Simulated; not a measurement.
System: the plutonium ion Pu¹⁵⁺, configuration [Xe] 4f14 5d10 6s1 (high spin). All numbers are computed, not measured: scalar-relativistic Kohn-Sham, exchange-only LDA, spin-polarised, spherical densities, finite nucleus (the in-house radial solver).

```
Z 94
configuration [Xe] 4f14 5d10 6s1 6p0 7s0 5f0 6d0
relativity scalar-relativistic
functional lda,
spin polarised
nucleus finite rms 5.8948 fm
c 137.035999084
```

Launched within a batch that task.json describes:
```bash
python run_ks.py task.json out
```

Wanted: the radial spin density.

The curve integrates to 1 unpaired electron, held by 6s (+1). Its largest value, 1.36 electrons/bohr, lies near r = 1.2 bohr. Regions of the opposite sign hold 0.0037 electrons in all, from the polarisation of filled shells.

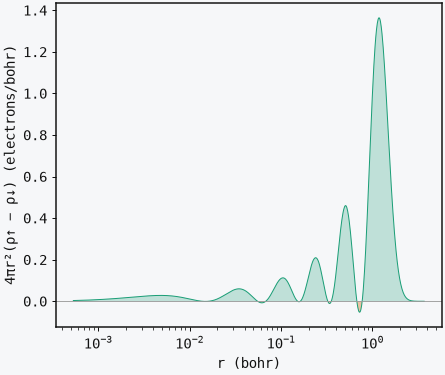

The run behind this took 28 s of wall time on one thread (processor not recorded).
